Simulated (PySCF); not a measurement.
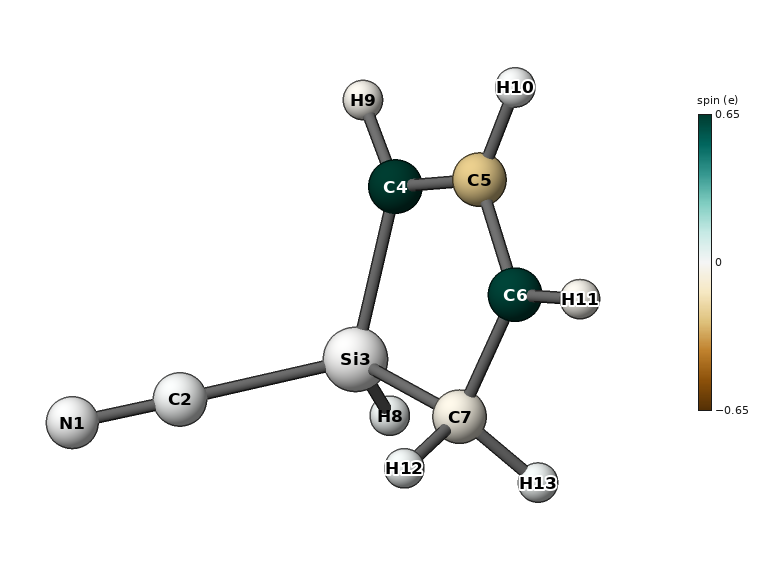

Atoms are coloured by their Mulliken spin populations. The species is neutral and a spin doublet. Computed geometry: GFN2-xTB optimisation. No frequency run is at hand to confirm it as a minimum. Level of theory: UKS B3LYP, pcH-1 on C H N Si, non-relativistic (PySCF 2.14.0).

List the Mulliken spin populations.

| atom | value (e) |
| --- | --- |
| N1 | 0.00 |
| C2 | 0.01 |
| Si3 | 0.00 |
| C4 | 0.65 |
| C5 | −0.24 |
| C6 | 0.63 |
| C7 | −0.05 |
| H8 | 0.02 |
| H9 | −0.03 |
| H10 | 0.01 |
| H11 | −0.03 |
| H12 | 0.02 |
| H13 | 0.02 |

Mulliken values depend strongly on the basis set. The geometry is semi-empirical. Around Si such bond lengths and angles can be off by a tenth of an ångström or more and by several degrees, and values that hang on the shape move with them.

The PySCF run behind this (13 atoms in its input) took 57 s (wall time) on one thread of Arm Neoverse V2, with a peak memory of 0.88 GiB. The host was shared with other jobs, which can slow a run.
